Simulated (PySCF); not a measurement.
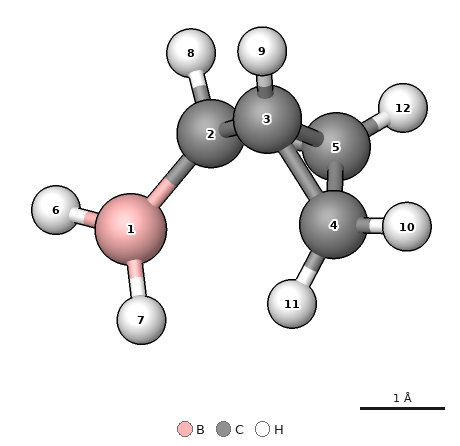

C4H7B, before the relaxation. Style: ball-and-stick. Shown at a tilt.

The start comes from GFN2-xTB.

Method: PySCF 2.14.0, density-fitted response routines, PBE0-D3(BJ)/def2-SVP geometry optimisation, gas phase.

```xyz
12

B     1.1352    1.4035    0.1758
C     0.6357    0.0071    0.6096
C    -0.8238   -0.4351    0.6102
C    -1.0910   -0.3017   -0.8547
C     0.0953   -1.0543   -0.3436
H     2.0465    1.8682    0.7448
H     0.6475    2.0135   -0.6925
H     1.1874   -0.4485    1.4348
H    -1.4263   -0.7752    1.4249
H    -1.9067   -0.8877   -1.2623
H    -0.9573    0.6517   -1.3441
H     0.4588   -2.0423   -0.5291
```

Q: Predict the outcome.

A: The energy falls by 2.19 kcal/mol in 6 geometry steps. Largest force component: 1.2 eV/Å at the start, 0.015 eV/Å at the end. The largest move after the best rigid fit is that of H9, 0.068 Å. By element the largest moves are H 0.068 Å, C 0.034 Å, B 0.017 Å. Near-neighbour distances that change, for instance: B1–H6 1.171 → 1.211 Å, C3–H9 1.069 → 1.089 Å, C4–H10 1.084 → 1.096 Å, C3–C5 1.462 → 1.452 Å. Bond angles that change, for instance: C3–C5–H12 135.9° → 131.5°, C5–C3–H9 135.8° → 131.4°, B1–C2–C5 124.6° → 122.2°. The run took about 27 core-seconds on a shared host.

Final geometry:

```xyz
12

B     1.1417    1.3940    0.1876
C     0.6509    0.0002    0.6348
C    -0.8163   -0.4100    0.5932
C    -1.0900   -0.2816   -0.8669
C     0.0983   -1.0221   -0.3535
H     2.0863    1.9123    0.7399
H     0.6077    1.9953   -0.7146
H     1.1867   -0.4818    1.4641
H    -1.4064   -0.8363    1.4031
H    -1.9068   -0.8996   -1.2563
H    -0.9688    0.6836   -1.3738
H     0.4178   -2.0549   -0.4836
```

The end point in the same view:

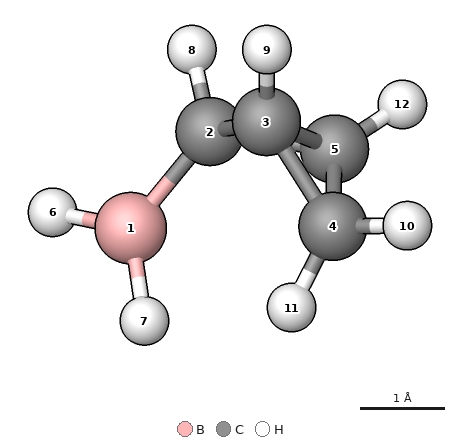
